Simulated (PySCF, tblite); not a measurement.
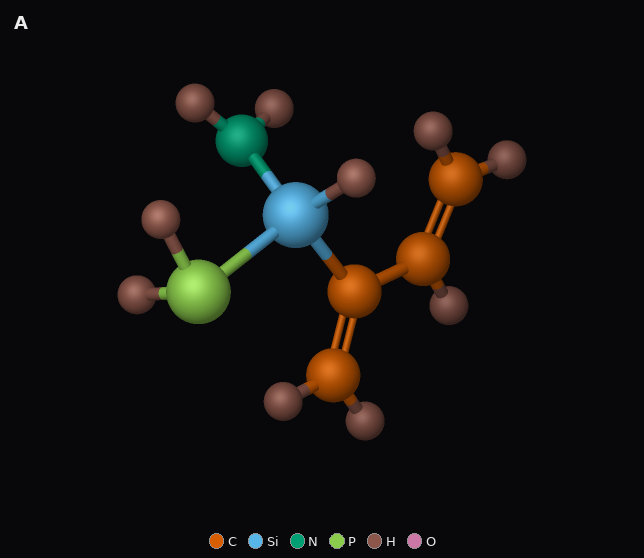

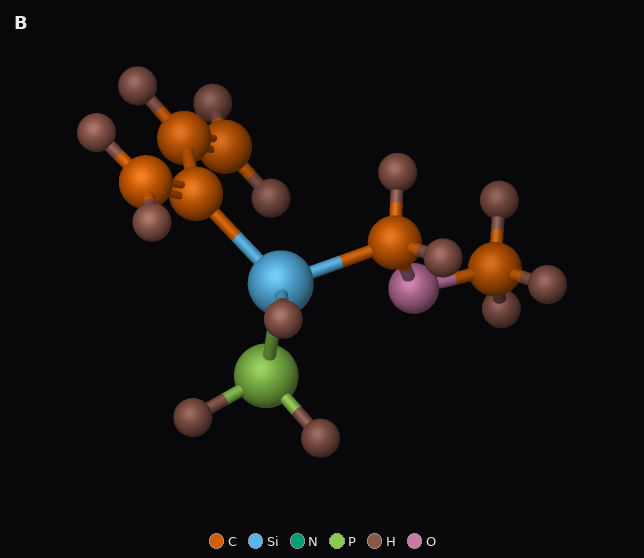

Two related species, optimised with GFN2-xTB; properties computed with PySCF 2.14.0. Both: charge 0, singlet.

Question. Identify both.

Answer. A is C4H10NPSi (C=CC(=C)[Si@@H](N)P), B is C6H13OPSi (C=CC(=C)[Si@@H](P)COC).

Compare them. With PBE0/pcSseg-1: dipole moment (D), HOMO–LUMO gap (eV), HOMO energy (Kohn–Sham orbital) (eV), shielding of Si (ppm), Hirshfeld charge of Si (e), IAO charge of Si (e). With GFN2-xTB: mean Si–C length (Å), mean Si–H length (Å), mean Si–P length (Å).

```csv
quantity,A,B
dipole moment (D),2.08,1.95
HOMO–LUMO gap (eV),5.99,5.75
HOMO energy (Kohn–Sham orbital) (eV),−7.00,−6.73
shielding of Si (ppm),367.4,354.2
Hirshfeld charge of Si (e),0.33,0.30
IAO charge of Si (e),0.85,0.71
mean Si–C length (Å),1.894,1.910
mean Si–H length (Å),1.479,1.477
mean Si–P length (Å),2.250,2.235
```

Each is one conformer, and GFN2-xTB frequency runs at these geometries show minima.

The geometry is semi-empirical. Around P, Si such bond lengths and angles can be off by a tenth of an ångström or more and by several degrees, and values that hang on the shape move with them.

Wall times with 17 to 22 atoms in the input: PBE0/pcSseg-1 NMR shielding in PySCF (2 runs), 50 to 94 s each. They ran on one thread of Arm Neoverse N1. Each time covers all that its run computed. The hosts were shared, so the times are rough.
